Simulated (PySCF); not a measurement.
Core-level calculation of C₃H₄F₂

C₃H₄F₂, computed with delta-SCF UKS SCAN, pcX-2 on the ionised atom, pcseg-1 elsewhere, non-relativistic (PySCF 2.14.0).

It belongs to a series of runs on one base structure; here: no relativity. Figures and captions count atoms from 1; the log counts them from 0 in places.

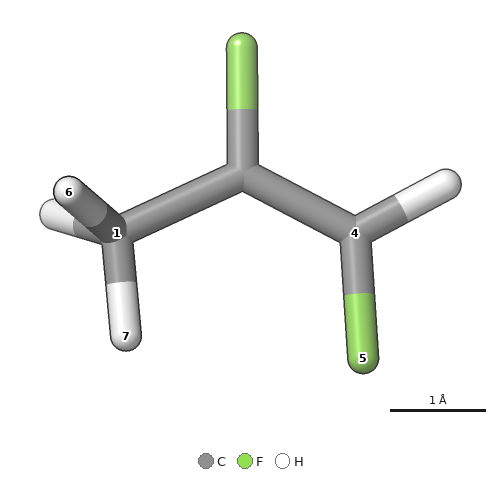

The input geometry (stick view, seen at a tilt; atoms are numbered from 1 in the order of the input).

Input:
```
{"job": {"kind": "xps", "x2c": false}, "charge": 0, "multiplicity": 1}
C     -1.133760     0.023057    -0.106817
C      0.274361     0.437627     0.081064
F      0.457987     1.749296     0.274371
C      1.351271    -0.347797     0.075266
F      1.242109    -1.663595    -0.112388
H     -1.734910     0.287620     0.777797
H     -1.192796    -1.060343    -0.267563
H     -1.574198     0.540272    -0.974077
H      2.370554     0.016495     0.219340
```

The first line tells a small driver script what to run in PySCF; the rest is the geometry in Å.

Hardware: 1 CPU thread, shared host.

Launch command:
```bash
OMP_NUM_THREADS=1 python <driver script> task.json out
```

What the program printed:
```
ground state, core basis on atom 0 (C), 121 functions
  cycle   1  E = -316.18375449  |g| = 5.14e-01
  cycle   2  E = -316.13533899  |g| = 7.52e-01
  cycle   3  E = -316.22844117  |g| = 1.11e-01
  cycle   4  E = -316.23062551  |g| = 3.59e-02
  cycle   5  E = -316.23090507  |g| = 6.12e-03
  cycle   6  E = -316.23091124  |g| = 3.26e-03
  cycle   7  E = -316.23091423  |g| = 1.17e-03
  cycle   8  E = -316.23091249  |g| = 4.58e-04
  E(ground) = -316.22958650 Eh
hole in C 1s of atom 0
  cycle   1  E = -304.97184697  |g| = 1.50e+00
  cycle   2  E = -304.38556577  |g| = 1.75e+00
[... 68 cycles left out ...]
  cycle   1  E = -289.92324921  |g| = 2.57e+00
  cycle   2  E = -289.56734258  |g| = 2.28e+00
  cycle   3  E = -290.53929945  |g| = 7.72e-01
  cycle   4  E = -290.67198758  |g| = 5.65e-01
  cycle   5  E = -290.80697089  |g| = 6.06e-02
  cycle   6  E = -290.80735159  |g| = 4.76e-02
  cycle   7  E = -290.80825938  |g| = 1.26e-02
  cycle   8  E = -290.80833269  |g| = 3.26e-03
  cycle   9  E = -290.80833809  |g| = 8.40e-04
  cycle  10  E = -290.80833841  |g| = 2.91e-04
  E(ion) = -290.81457692 Eh   <S^2> = 0.7568   hole on atom = 1.000   binding energy = 692.762 eV
```

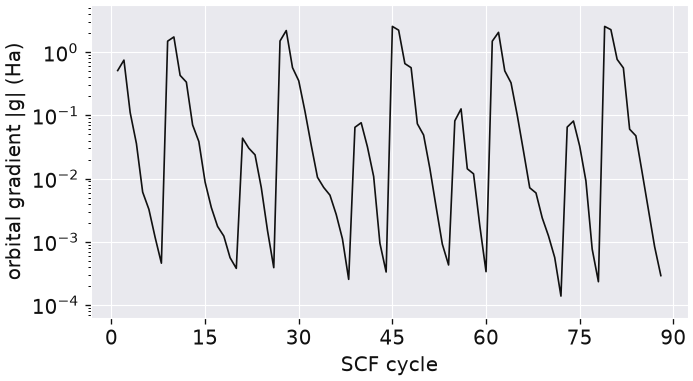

Convergence of the self-consistent field: orbital gradient |g| against the SCF cycle. All cycles printed in the log are drawn one after another.

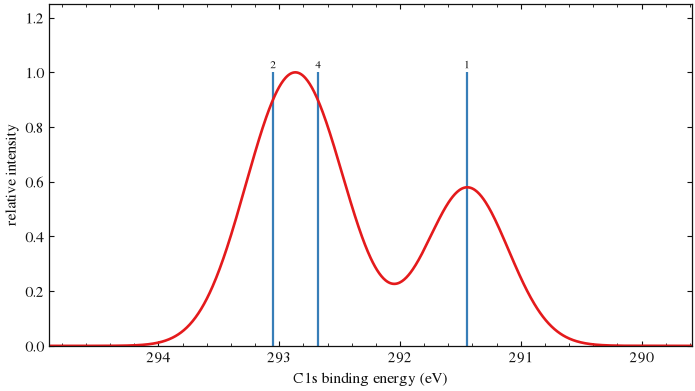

C1s binding energies by ΔSCF of the atoms computed, labelled by atom number, with a Gaussian envelope of 0.8 eV full width. They run from 291.44 eV (atom 1) to 293.05 eV (atom 2).

Results in brief:

| quantity | value |
| --- | --- |
| outcome | converged |
| wall time | 21 s |
| peak memory | 0.45 GiB |

Hardware used: one thread of Arm Neoverse V1. The machine was shared with other jobs.
